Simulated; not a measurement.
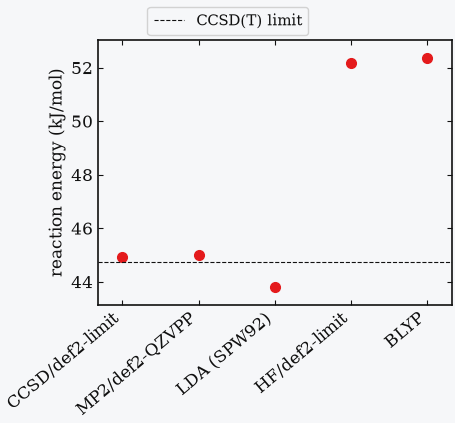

Electronic reaction energy of SiH₃SeOF (O[SiH](F)[SeH]) + NH₃ (N) → SiNH₄SeF (N[SiH](F)[SeH]) + H₂O (O) (SMILES in brackets) at several levels (functionals in def2-TZVPP unless a basis is named), isolated molecules at PBE0-D4 triple-zeta geometries, minima by their frequencies, no zero-point or thermal terms. The line is frozen-core CCSD(T) at the basis limit (MP2 extrapolated from triple and quadruple zeta, plus CCSD(T) less MP2 in a smaller set). The distance of MP2/def2-QZVPP to the limit includes basis error.

### What range do the values span, the line included?

From 43.8 kJ/mol (LDA (SPW92)) to 52.4 kJ/mol (BLYP).

### Which level comes closest to the line (CCSD(T) limit), and which misses most?

Closest CCSD/def2-limit (44.9 kJ/mol), against 44.8 kJ/mol; farthest BLYP (52.4 kJ/mol).

Known limits of this run: no scalar relativity up to krypton; outer-core shells are correlated without core-valence functions, which makes the correlated values less sure.
